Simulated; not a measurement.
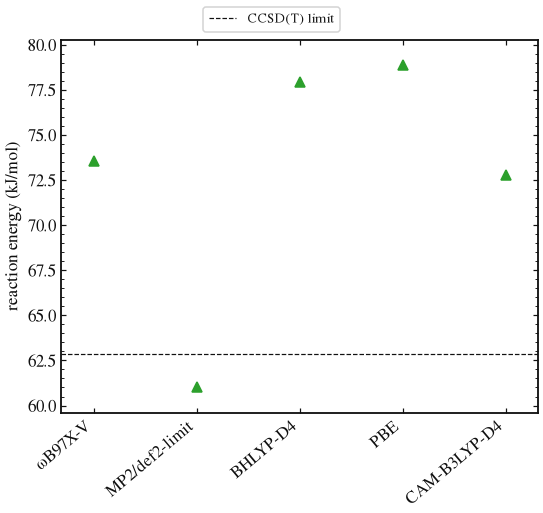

Electronic reaction energy of InH₃S ([SH][InH2]) + CH₇GeN (C[NH][GeH3]) → CH₈GeInN (C[N]([GeH3])[InH2]) + H₂S (S) (SMILES in brackets) at several levels (functionals in def2-TZVPP unless a basis is named), isolated molecules at PBE0-D4 triple-zeta geometries, minima by their frequencies, no zero-point or thermal terms. The line is frozen-core CCSD(T) at the basis limit (MP2 extrapolated from triple and quadruple zeta, plus CCSD(T) less MP2 in a smaller set). No dispersion term is added to PBE. Core potentials past Kr.

> Which level comes closest to the line (CCSD(T) limit), and which misses most?

Closest MP2/def2-limit (61.0 kJ/mol), against 62.9 kJ/mol; farthest PBE (78.9 kJ/mol).

> What do zero-point energy and temperature add?

Zero-point change −11.9 kJ/mol; at 298.15 K and 1 bar the CCSD(T) limit plus thermal terms gives an enthalpy of reaction of 53.8 and a free energy of 57.7 kJ/mol (harmonic PBE0-D4 modes, ideal gas).

Note: no scalar relativity up to krypton; outer-core shells are correlated without core-valence functions, which makes the correlated values less sure; spin-orbit coupling is left out, and with In it can shift these values.
